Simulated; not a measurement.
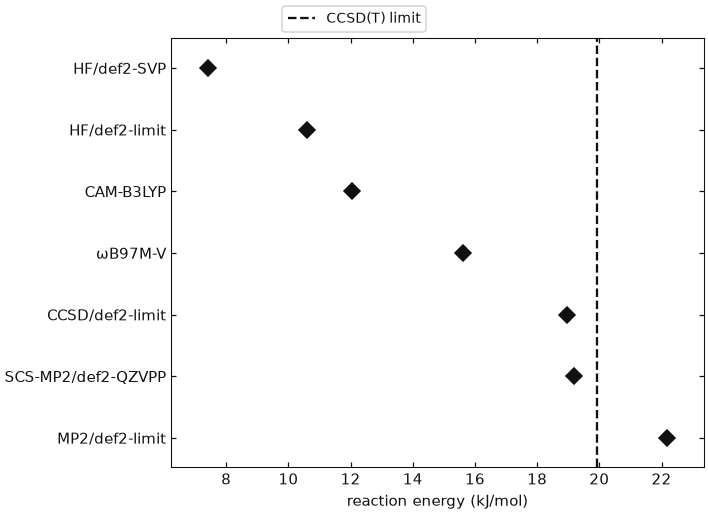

Electronic reaction energy of C₂H₆O₂Se (COC(O)[SeH]) + H₂O (O) → CH₄O₂Se (OC(O)[SeH]) + CH₄O (CO) (SMILES in brackets) at several levels (functionals in def2-TZVPP unless a basis is named), isolated molecules at PBE0-D4 triple-zeta geometries, minima by their frequencies, no zero-point or thermal terms. The line is frozen-core CCSD(T) at the basis limit (MP2 extrapolated from triple and quadruple zeta, plus CCSD(T) less MP2 in a smaller set). No dispersion term is added to CAM-B3LYP. The distance of HF/def2-SVP and SCS-MP2/def2-QZVPP to the limit includes basis error.

Question: What do zero-point energy and temperature add?

Answer: Zero-point change 5.2 kJ/mol; at 298.15 K and 1 bar the CCSD(T) limit plus thermal terms gives an enthalpy of reaction of 22.8 and a free energy of 17.1 kJ/mol (harmonic PBE0-D4 modes, ideal gas).

Question: Give the values.

Answer:
| level | kJ/mol | less CCSD(T) limit |
| --- | --- | --- |
| HF/def2-SVP | 7.4 | −12.5 |
| HF/def2-limit | 10.6 | −9.3 |
| CAM-B3LYP | 12.0 | −7.9 |
| ωB97M-V | 15.6 | −4.3 |
| CCSD/def2-limit | 18.9 | −1.0 |
| SCS-MP2/def2-QZVPP | 19.2 | −0.7 |
| MP2/def2-limit | 22.2 | 2.2 |
| CCSD(T) limit | 19.9 | 0.0 |

Known limits of this run: no scalar relativity up to krypton; outer-core shells are correlated without core-valence functions, which makes the correlated values less sure; one conformer of each flexible molecule.
